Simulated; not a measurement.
# Run report: TiTeSe, single-point calculation (part 1 of 2)

- system: TiTeSe (slab, 3 atoms in the cell)
- method: DFT, PBE0, plane waves, PAW, no spin polarisation

The geometry comes from this level: r2SCAN. Figures and captions count atoms from 1; the log counts them from 0 in places.

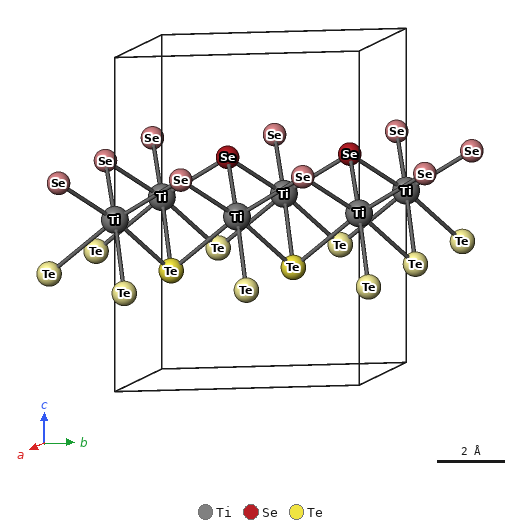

*The input geometry (ball-and-stick view of the 1 × 2 repeat of the cell, with the vacuum cut short, seen slightly off an axis; neighbours outside the cell are drawn fainter). An atom can appear more than once, as a periodic image.*

Near neighbours in the periodic cell (some may lie outside the picture): Ti has 3 Se at 2.53 Å and 3 Te at 2.80 Å; Se has 3 Ti at 2.53 Å; Te has 3 Ti at 2.80 Å.

**Input**
```yaml
crystal:
  lattice:
    - [3.68315534, 0.0, 0.0]
    - [-1.84157767, 3.1897060906, 0.0]
    - [0.0, 0.0, 30.7625539864]
  atoms:
    - { symbol: Ti, position: [0.0, 0.0, 0.2972932507] }
    - { symbol: Se, position: [0.3333333333, 0.6666666667, 0.3421224698] }
    - { symbol: Te, position: [0.6666666667, 0.3333333333, 0.2382747343] }
  periodic: [true, true, false]
kpoints:
  mp_grid: { grid: [6, 6, 1] }
hamiltonian:
  xc: pbe0
scf:
  occupations: { method: fermi_dirac, width: 0.02 }
  n_extra_bands: 4
output:
  forces: true
  stress: true
  eigenvalues: true
  write_density: true
  write_potential: true
  elf: true
  volumetric_format: npy
```

Command:
```bash
dft run input.yaml --threads 4 --pin off --max-ram 5529MiB --backend cpu --events-out ev --progress --plain --runs-dir out
```

**What the program printed**
```
Warning: output.stress: scf.convergence.dr2_threshold = 1e-7 eV (the SCF's general default) is looser than the 3e-10 eV advised for a printed stress (1e-10 eV for each atom of the cell: 3). What an SCF threshold leaves in a stress goes as its square root, and in the free energy as the threshold itself, and one threshold admits the most on a small cell: of the crystals measured, under no hybrid functional and no lock of the moments, on runs that ended without the residual-converged pass, on stresses that held no estimate of that error, the worst erred by over 100 MPa in a component at 1e-7 eV an atom and by under 5 at 1e-10. Set scf.convergence.dr2_threshold to 3e-10 eV or tighter. The threshold is an SCF's pass mark: one that does not reach it within its budget of iterations ends unconverged, or closes short of it on a stop that the run arms, and scf.convergence.dr2_threshold's page says what that costs each kind of run
Warning: output.stress: scf.exx.energy_threshold = 1e-6 eV is looser than the 3e-8 eV advised for a stress under a hybrid functional (1e-8 eV for each atom of the cell: 3). Every SCF of the exchange loop can meet its threshold on dr2 while the loop round them stops early: no threshold on dr2 bounds what that leaves in the stress. Set scf.exx.energy_threshold to 3e-8 eV or tighter. The threshold is the loop's pass mark: a loop that does not reach it within its budget of cycles ends unconverged, and scf.exx.energy_threshold's page has the law
scf.n_extra_bands = 4 over 22 filled bands (N_el = 44.0): the run solves 26 bands
Engine: dft, x86_64-unknown-linux-gnu
Pseudopotentials: kind: paw
Pseudopotential: Ti, paw, valence charge 12, recommended cutoff 420 eV (normal), Ti.paw
Pseudopotential: Se, paw, valence charge 16, recommended cutoff 420 eV (normal), Se.paw
Pseudopotential: Te, paw, valence charge 16, recommended cutoff 420 eV (normal), Te.paw
Functional definition: PBE0
  parameter a = 0.25
  parameter kappa = 0.804
  parameter beta = 0.06672455060314922
  exchange = (1 - a)*pbe_x(kappa = kappa, mu = beta*pi^2/3) + a*exact_x
  correlation = pbe_c(beta = beta)
Crystal: 3 atoms, lattice volume = 361.404 Å³
Basis set: ecut = 420 eV, 7063 PW (Γ), exchange–correlation on 50×50×432 points (8 copies of the dense FFT grid, shifted against one another)
Bands: 26, of which v1, the nominal top of the filled ones, is band 22 counted from 1 (21 counted from 0)
Symmetry: 6 space group operations
Space group: P3m1 (ITA 156), of the structure as read, at distance tolerance 7.1e-5 Å
k-points: 7 of 36 (time reversal used)
Non-local potential: Ti, projectors of the file, l = 0: 3, l = 1: 2, l = 2: 3, l = 3: 1
Non-local potential: Se, projectors of the file, l = 0: 2, l = 1: 2, l = 2: 3, l = 3: 1
Non-local potential: Te, projectors of the file, l = 0: 2, l = 1: 2, l = 2: 2, l = 3: 2
PAW form: soft (Blöchl's): semilocal exchange-correlation on the pseudo side does not see the compensation charge
PAW frozen core: Ti, regenerated for the run's functional, and the local potential with it (the file was generated under x = pbe(κ = 0.804, μ = 0.2195149727645171), c = pbe(β = 0.06672455060314922))
PAW frozen core: Se, regenerated for the run's functional, and the local potential with it (the file was generated under x = pbe(κ = 0.804, μ = 0.2195149727645171), c = pbe(β = 0.06672455060314922))
PAW frozen core: Te, regenerated for the run's functional, and the local potential with it (the file was generated under x = pbe(κ = 0.804, μ = 0.2195149727645171), c = pbe(β = 0.06672455060314922))
PAW one-centre angular grid: Ti, 590 points (default); XC on 64 Gauss nodes
PAW one-centre angular grid: Se, 590 points (default); XC on 64 Gauss nodes
PAW one-centre angular grid: Te, 590 points (default); XC on 64 Gauss nodes
Initial density: superposition of atomic densities (neutral atoms: chi_scale 0, normalization atom), corrected by the library's trained network
Initial wavefunctions: pseudopotential atomic-orbital guess
Functional: x = pbe(κ = 0.804, μ = 0.2195149727645171), c = pbe(β = 0.06672455060314922), warm-up for x = 0.75 pbe(κ = 0.804, μ = 0.2195149727645171) + 0.25 exact, c = pbe(β = 0.06672455060314922)
SCF iter   1: F=—  HF=-14951.462721 eV  |F-HF|=—  |Δ(HF+E_count)|=         —  Δρ=1.87e-3  dr2=1.51e-1  ethr=1.77e-3  ⟨swp⟩=6.0  Hψ=724  notcnv=0
preconditioner: auto → none  [insulator: Δε(μ)=0.095 eV  Ē_g=6.289 eV  σ=0.020 eV  W_gap=0.62  n_scr=18 (ndim 8)  ℏωp=7.8 eV  f_vac=0.768  D(μ)=2.17/eV (n_scr^D=10)]
SCF iter   2: F=—  HF=-14951.770836 eV  |F-HF|=—  |Δ(HF+E_count)|=   3.08e-1  Δρ=1.01e-2  dr2=4.36e0  ethr=3.42e-4  ⟨swp⟩=6.0  Hψ=547  notcnv=0  recentre
iter 3 solved again at ethr=2.65e-5 eV; its pass at ethr=3.42e-4 eV (dr2=1.16e-2 eV) is discarded
SCF iter   3: F=—  HF=-14951.453217 eV  |F-HF|=—  |Δ(HF+E_count)|=   3.18e-1  Δρ=1.08e-3  dr2=1.19e-2  ethr=2.65e-5  ⟨swp⟩=3.3  Hψ=898  notcnv=0  defer=1
SCF iter   4: F=—  HF=-14951.452611 eV  |F-HF|=—  |Δ(HF+E_count)|=   6.06e-4  Δρ=5.11e-4  dr2=1.13e-3  ethr=2.65e-5  ⟨swp⟩=4.1  Hψ=410  notcnv=0  defer=1
SCF iter   5: F=—  HF=-14951.453531 eV  |F-HF|=—  |Δ(HF+E_count)|=   9.20e-4  Δρ=3.91e-4  dr2=1.38e-3  ethr=2.58e-6  ⟨swp⟩=4.6  Hψ=462  notcnv=0
SCF iter   6: F=—  HF=-14951.453415 eV  |F-HF|=—  |Δ(HF+E_count)|=   1.17e-4  Δρ=1.27e-4  dr2=1.03e-4  ethr=2.58e-6  ⟨swp⟩=4.4  Hψ=409  notcnv=0
SCF iter   7: F=—  HF=-14951.453516 eV  |F-HF|=—  |Δ(HF+E_count)|=   1.01e-4  Δρ=3.98e-5  dr2=6.60e-6  ethr=2.33e-7  ⟨swp⟩=3.0  Hψ=360  notcnv=0
SCF iter   8: F=—  HF=-14951.453523 eV  |F-HF|=—  |Δ(HF+E_count)|=   7.40e-6  Δρ=1.56e-5  dr2=6.59e-7  ethr=1.50e-8  ⟨swp⟩=4.9  Hψ=491  notcnv=0
SCF iter   9: F=—  HF=-14951.453524 eV  |F-HF|=—  |Δ(HF+E_count)|=   8.88e-7  Δρ=5.19e-6  dr2=5.72e-8  ethr=1.50e-9  ⟨swp⟩=3.6  Hψ=379  notcnv=0
SCF iter  10: F=—  HF=-14951.453524 eV  |F-HF|=—  |Δ(HF+E_count)|=   3.59e-8  Δρ=1.11e-6  dr2=4.15e-9  ethr=1.30e-10  ⟨swp⟩=4.1  Hψ=454  notcnv=0
SCF iter  11: F=—  HF=-14951.453524 eV  |F-HF|=—  |Δ(HF+E_count)|=   2.77e-9  Δρ=4.90e-7  dr2=2.46e-9  ethr=9.42e-12  ⟨swp⟩=4.1  Hψ=537  notcnv=0
SCF iter  12: F=-14951.453524 eV  HF=-14951.453524 eV  |F-HF|=5.28e-10  |Δ(HF+E_count)|=   2.59e-9  Δρ=2.48e-7  dr2=4.88e-10  ethr=5.59e-12  ⟨swp⟩=3.0  Hψ=368  notcnv=0
SCF 1 converged in 12 iterations: F = -14951.453524 eV  dr2 = 4.88e-10
  greatest PAW one-centre occupation: 1.000 electrons in one spin orbital (limit 2), on the Se atom at site 1 (counted from 0), in its partial waves of l = 2
Initial density: handed on by an earlier stage of this run
Initial wavefunctions: those handed on with the density
Functional: x = 0.75 pbe(κ = 0.804, μ = 0.2195149727645171) + 0.25 exact, c = pbe(β = 0.06672455060314922)
Frozen-core exchange: fock
iter 1 solved again at ethr=1.50e-3 eV; its pass at ethr=1.00e-1 eV (dr2=6.62e-1 eV) is discarded
SCF iter   1: F=—  HF=-14956.388751 eV  |F-HF|=—  |Δ(HF+E_count)|=         —  Δρ=1.12e-2  dr2=9.56e-1  ethr=1.50e-3  ⟨swp⟩=5.1  Hψ=824  notcnv=0
eigensolver tolerance schedule calibrated: the retry pair's looser diagonalisation under-reported the residual by θ = 0.28 (0.15/decade); ethr = c·dr2/N_el runs at the constant in force after the calibration composes with the one it found (an armed cap, an earlier calibration), c = 4.3e-2
preconditioner: auto → none  [insulator: Δε(μ)=0.261 eV  Ē_g=8.759 eV  σ=0.020 eV  W_gap=0.67  n_scr=18 (ndim 8)  ℏωp=7.8 eV  f_vac=0.768  D(μ)=1.85/eV (n_scr^D=8)]
SCF iter   2: F=—  HF=-14956.849289 eV  |F-HF|=—  |Δ(HF+E_count)|=   4.61e-1  Δρ=2.22e-2  dr2=5.12e0  ethr=8.89e-4  ⟨swp⟩=5.3  Hψ=591  notcnv=0  recentre
SCF iter   3: F=—  HF=-14956.233578 eV  |F-HF|=—  |Δ(HF+E_count)|=   6.16e-1  Δρ=3.37e-3  dr2=1.59e-1  ethr=8.89e-4  ⟨swp⟩=5.4  Hψ=564  notcnv=0
SCF iter   4: F=—  HF=-14956.216163 eV  |F-HF|=—  |Δ(HF+E_count)|=   1.74e-2  Δρ=1.43e-3  dr2=3.17e-2  ethr=1.26e-4  ⟨swp⟩=4.6  Hψ=451  notcnv=0
SCF iter   5: F=—  HF=-14956.215501 eV  |F-HF|=—  |Δ(HF+E_count)|=   6.61e-4  Δρ=1.20e-3  dr2=3.05e-2  ethr=7.28e-6  ⟨swp⟩=5.1  Hψ=602  notcnv=0
SCF iter   6: F=—  HF=-14956.214160 eV  |F-HF|=—  |Δ(HF+E_count)|=   1.34e-3  Δρ=3.33e-4  dr2=2.42e-2  ethr=7.28e-6  ⟨swp⟩=4.9  Hψ=525  notcnv=0
SCF iter   7: F=—  HF=-14956.214118 eV  |F-HF|=—  |Δ(HF+E_count)|=   4.16e-5  Δρ=2.66e-4  dr2=2.41e-2  ethr=5.20e-7  ⟨swp⟩=2.7  Hψ=341  notcnv=0
SCF iter   8: F=—  HF=-14956.214040 eV  |F-HF|=—  |Δ(HF+E_count)|=   7.81e-5  Δρ=7.80e-5  dr2=2.36e-2  ethr=3.94e-7  ⟨swp⟩=3.7  Hψ=391  notcnv=0
SCF iter   9: F=—  HF=-14956.214034 eV  |F-HF|=—  |Δ(HF+E_count)|=   6.39e-6  Δρ=7.68e-6  dr2=2.08e-7  ethr=3.60e-8  ⟨swp⟩=4.7  Hψ=436  notcnv=0
SCF iter  10: F=-14956.214034 eV  HF=-14956.214034 eV  |F-HF|=1.10e-7  |Δ(HF+E_count)|=   6.14e-9  Δρ=1.44e-6  dr2=5.66e-9  ethr=2.01e-10  ⟨swp⟩=4.7  Hψ=676  notcnv=0
SCF 2 converged in 10 iterations: F = -14956.214034 eV  dr2 = 5.66e-9
  Residual-converged pass: ⟨swp⟩=3.4  Hψ=379  notcnv=0  max |occ|·‖R‖ = 5.8e-6 eV (tolerance 6.7e-6 eV)  dr2=5.86e-9  dr2_onsite=2.21e-9  max |Δocc| = 9.0e-16
hybrid outer 1: dexx = +2.586e-2 eV, tail = 1.98e-2 eV
Frozen-core exchange: fock
SCF iter   1: F=—  HF=-14956.247350 eV  |F-HF|=—  |Δ(HF+E_count)|=         —  Δρ=1.17e-3  dr2=9.72e-3  ethr=2.25e-4  ⟨swp⟩=4.3  Hψ=396  notcnv=0
preconditioner: auto → none  [insulator: Δε(μ)=0.424 eV  Ē_g=8.344 eV  σ=0.020 eV  W_gap=0.67  n_scr=18 (ndim 8)  ℏωp=7.8 eV  f_vac=0.768  D(μ)=1.85/eV (n_scr^D=8)]
SCF iter   2: F=—  HF=-14956.245881 eV  |F-HF|=—  |Δ(HF+E_count)|=   1.47e-3  Δρ=2.00e-4  dr2=1.13e-3  ethr=1.98e-5  ⟨swp⟩=4.0  Hψ=435  notcnv=0
SCF iter   3: F=—  HF=-14956.245829 eV  |F-HF|=—  |Δ(HF+E_count)|=   5.17e-5  Δρ=6.16e-5  dr2=5.74e-4  ethr=1.29e-6  ⟨swp⟩=4.0  Hψ=378  notcnv=0
SCF iter   4: F=—  HF=-14956.245827 eV  |F-HF|=—  |Δ(HF+E_count)|=   2.42e-6  Δρ=1.61e-5  dr2=5.38e-4  ethr=1.04e-7  ⟨swp⟩=4.0  Hψ=438  notcnv=0
SCF iter   5: F=—  HF=-14956.248120 eV  |F-HF|=—  |Δ(HF+E_count)|=   2.29e-3  Δρ=2.20e-4  dr2=2.45e-4  ethr=4.59e-9  ⟨swp⟩=5.6  Hψ=779  notcnv=0
SCF iter   6: F=-14956.248080 eV  HF=-14956.248084 eV  |F-HF|=3.95e-6  |Δ(HF+E_count)|=   3.55e-5  Δρ=3.62e-5  dr2=7.26e-5  ethr=4.59e-9  ⟨swp⟩=5.1  Hψ=625  notcnv=0
SCF 3 stopped early in 6 iterations: F = -14956.248080 eV  dr2 = 7.26e-5
  Residual-converged pass: ⟨swp⟩=4.1  Hψ=509  notcnv=0  max |occ|·‖R‖ = 6.6e-6 eV (tolerance 6.7e-6 eV)  dr2=7.26e-5  dr2_onsite=8.00e-7  max |Δocc| = 2.0e-14
hybrid outer 2: dexx = +3.034e-3 eV, tail = 1.46e-3 eV, Δε = 9.10e-2 eV (about 1.04e-2 eV left of the loop's levels), ΔF = 2.57e-1 eV/Å (tail 1.34e-1)
Frozen-core exchange: fock
```

Timing: the PBE0 single point behind this (3 atoms in its input) took 6 min (wall time) on 4 threads of Intel Xeon at 2.5 GHz (Skylake/Cascade Lake), with a peak memory of 3.6 GiB. The host was shared, so the time is rough. The program was a development build.
